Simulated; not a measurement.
# Run report: YbRu3, single-point calculation

System: YbRu3 (Pm-3m, 4 atoms in the cell).
Method: DFT, PBE, plane waves, PAW.

The structure was built on a prototype by a generator; it need not be a known phase. The run did not end well.

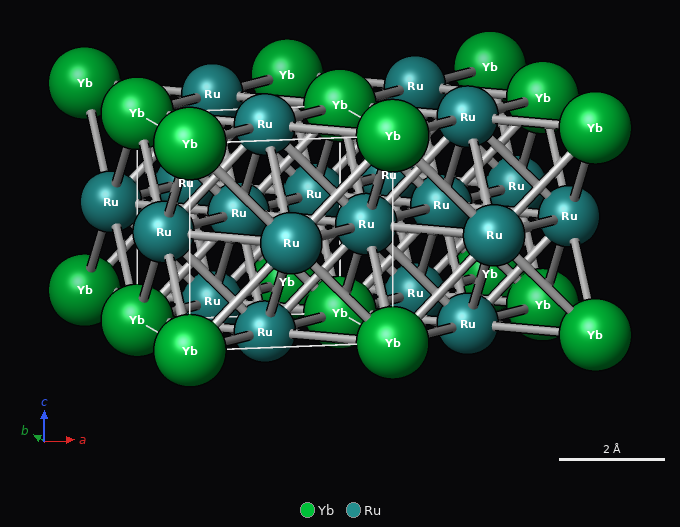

Figure 1. The structure as given in the input (ball-and-stick view of the cell of the calculation, repeated 2 × 2 × 1, seen slightly off an axis). An atom can appear more than once, as a periodic image. Near neighbours in the periodic cell (some may lie outside the picture): Yb has 12 Ru at 2.83 Å; Ru has 8 Ru at 2.83 Å and 4 Yb at 2.83 Å.

### The input
```yaml
crystal:
  lattice:
    - [4.0014744057, 0.0, 0.0]
    - [0.0, 4.0014744057, 0.0]
    - [0.0, 0.0, 4.0014744057]
  atoms:
    - { symbol: Yb, position: [0.0, 0.0, 0.0] }
    - { symbol: Ru, position: [0.0, 0.5, 0.5] }
    - { symbol: Ru, position: [0.5, 0.5, 0.0] }
    - { symbol: Ru, position: [0.5, 0.0, 0.5] }
  symmetry: { detect: false }
basis:
  ecutwfc: 420
  ecutrho_ratio: 4
kpoints:
  mp_grid: { grid: [8, 8, 8] }
hamiltonian:
  xc: pbe
scf:
  occupations: { method: gaussian, width: 0.05 }
output:
  forces: true
  stress: true
  write_density: true
  write_potential: true
  elf: true
  volumetric_format: npy
accuracy: high
```

Machine: 2 threads of Arm Neoverse V1, 24 GiB of memory available, shared host.

Command:
```bash
dft run input.yaml --threads 2 --pin off --max-ram 2662MiB --backend cpu --events-out ev --progress --plain --runs-dir out
```

### Output
```
Engine: dft, aarch64-unknown-linux-gnu
Pseudopotentials: kind: paw
Pseudopotential: Yb, paw, valence charge 24, recommended cutoff 420 eV (normal), Yb.paw
Pseudopotential: Ru, paw, valence charge 16, recommended cutoff 420 eV (normal), Ru.paw
Functional definition: PBE
  parameter kappa = 0.804
  parameter beta = 0.06672455060314922
  exchange = pbe_x(kappa = kappa, mu = beta*pi^2/3)
  correlation = pbe_c(beta = beta)
Crystal: 4 atoms, lattice volume = 64.071 Å³
Basis set: ecut = 420 eV, 1237 PW (Γ), exchange–correlation on 64×64×64 points (8 copies of the dense FFT grid, shifted against one another)
Bands: 44, of which v1, the nominal top of the filled ones, is band 36 counted from 1 (35 counted from 0)
Symmetry: 1 space group operations
k-points: 260 of 512 (time reversal used)
Non-local potential: Yb, projectors of the file, l = 0: 3, l = 1: 2, l = 2: 2, l = 3: 3
Non-local potential: Ru, projectors of the file, l = 0: 3, l = 1: 2, l = 2: 2, l = 3: 1
PAW form: soft (Blöchl's): semilocal exchange-correlation on the pseudo side does not see the compensation charge
PAW one-centre angular grid: Yb, 590 points (default); XC on 64 Gauss nodes
PAW one-centre angular grid: Ru, 590 points (default); XC on 64 Gauss nodes
Initial density: superposition of atomic densities (neutral atoms: chi_scale 0, normalization atom), corrected by the library's trained network
Initial wavefunctions: pseudopotential atomic-orbital guess
Functional: x = pbe(κ = 0.804, μ = 0.2195149727645171), c = pbe(β = 0.06672455060314922)
SCF iter   1: F=—  HF=-31429.739065 eV  |F-HF|=—  |Δ(HF+E_count)|=         —  Δρ=1.35e-2  dr2=1.09e-1  ethr=1.77e-3  ⟨swp⟩=5.9  Hψ=48337  notcnv=0
preconditioner: auto → Kerker (q_TF=auto, 2.782 Å⁻¹)  [metal: Δε(μ)=0.005 eV  Ē_g=7.291 eV  σ=0.050 eV  W_gap=0.06  n_scr=26 (ndim 8)  ℏωp=31.5 eV  f_vac=0.000  D(μ)=10.45/eV (n_scr^D=170)]
SCF iter   2: F=—  HF=-31429.733937 eV  |F-HF|=—  |Δ(HF+E_count)|=   5.13e-3  Δρ=5.30e-3  dr2=1.64e-2  ethr=1.51e-4  ⟨swp⟩=1.9  Hψ=19226  notcnv=0  defer=105
SCF iter   3: F=—  HF=-31429.733054 eV  |F-HF|=—  |Δ(HF+E_count)|=   8.83e-4  Δρ=7.83e-4  dr2=4.56e-4  ethr=2.28e-5  ⟨swp⟩=1.4  Hψ=13327  notcnv=0  defer=105
SCF iter   4: F=—  HF=-31429.733225 eV  |F-HF|=—  |Δ(HF+E_count)|=   1.71e-4  Δρ=4.24e-4  dr2=9.13e-5  ethr=6.33e-7  ⟨swp⟩=2.0  Hψ=19620  notcnv=0  defer=105
SCF iter   5: F=—  HF=-31429.733239 eV  |F-HF|=—  |Δ(HF+E_count)|=   1.41e-5  Δρ=1.67e-4  dr2=2.46e-5  ethr=1.27e-7  ⟨swp⟩=2.0  Hψ=18940  notcnv=0  defer=105
SCF iter   6: F=—  HF=-31429.733250 eV  |F-HF|=—  |Δ(HF+E_count)|=   1.08e-5  Δρ=4.93e-5  dr2=1.99e-6  ethr=3.41e-8  ⟨swp⟩=2.0  Hψ=19664  notcnv=0  defer=105
SCF iter   7: F=—  HF=-31429.733250 eV  |F-HF|=—  |Δ(HF+E_count)|=   1.13e-7  Δρ=2.96e-5  dr2=3.59e-7  ethr=2.77e-9  ⟨swp⟩=2.0  Hψ=19667  notcnv=0  defer=105
iter 8 met the thresholds in force, and the SCF goes on for the forces or the stress (scf.convergence.dr2_threshold)
SCF iter   8: F=-31429.733250 eV  HF=-31429.733250 eV  |F-HF|=1.43e-7  |Δ(HF+E_count)|=   1.39e-7  Δρ=1.32e-5  dr2=8.39e-8  ethr=1.39e-10  ⟨swp⟩=14.0  Hψ=106977  notcnv=0
SCF iter   9: F=—  HF=-31429.733250 eV  |F-HF|=—  |Δ(HF+E_count)|=   2.08e-8  Δρ=2.23e-6  dr2=2.05e-9  ethr=1.16e-10  ⟨swp⟩=1.7  Hψ=11239  notcnv=0
SCF iter  10: F=—  HF=-31429.733250 eV  |F-HF|=—  |Δ(HF+E_count)|=  1.09e-11  Δρ=1.01e-6  dr2=3.30e-10  ethr=2.85e-12  ⟨swp⟩=2.0  Hψ=19487  notcnv=0
SCF iter  11: F=—  HF=-31429.733250 eV  |F-HF|=—  |Δ(HF+E_count)|=  1.46e-10  Δρ=4.13e-7  dr2=7.46e-11  ethr=1.00e-12  ⟨swp⟩=7.5  Hψ=68751  notcnv=0
```

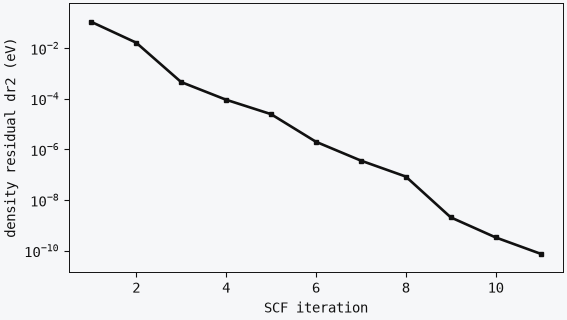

Figure 2. Convergence of the self-consistent field: density residual dr2 against the SCF iteration. The run ended after 11 iterations.

```
Error: SIGTERM received: cancelled by the caller after 11 completed SCF iterations
```

### What the run reported

```tsv
quantity	value
outcome	stopped at the time limit
space group (tolerance 0.01 Å)	Pm-3m (221)
wall time	65 s (CPU time 2.2 min)
peak memory	0.7 GiB
```

Settings chosen away from the usual ones: accuracy = "high", crystal.symmetry = {"detect": false}. The run was cut off by its time limit, so the output is incomplete. The program warns: cancelled by the caller after 11 completed SCF iterations.
